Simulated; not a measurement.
# The potential across 2H-VSeTe bilayer

2H-VSeTe bilayer between vacuum on both sides (PBE-D4, 18 × 18 k-points in the plane). The curve is the electrostatic potential energy of an electron, averaged over planes parallel to the surface; zero is the Fermi level.

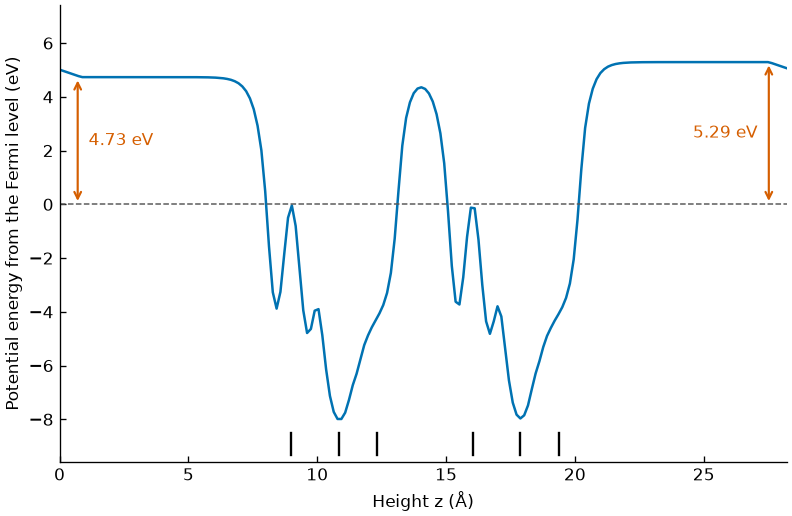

Away from the layers the potential is flat, and its height above the Fermi level is the work function: 5.29 eV on the upper face and 4.73 eV on the lower one. The difference of 0.56 eV is the step that the slab's dipole makes between its two sides. The kink at the cell's edge is the counter-step of the dipole correction. The ticks at the foot mark the six atomic layers, 10.4 Å from the first to the last. Near the atoms the curve depends on how their cores are smoothed; only its flat parts count here. The sheet is a model: the run doesn't tell whether it can be made.

Values given without a source come from calculations.

The run (SCF, bands and DOS, PBE-D4, spin-polarised, VTeSe, 6 atoms, k-mesh 18×18×1, cutoff 420 eV) took 96 s on 4 threads of Arm Neoverse V1, shared host.
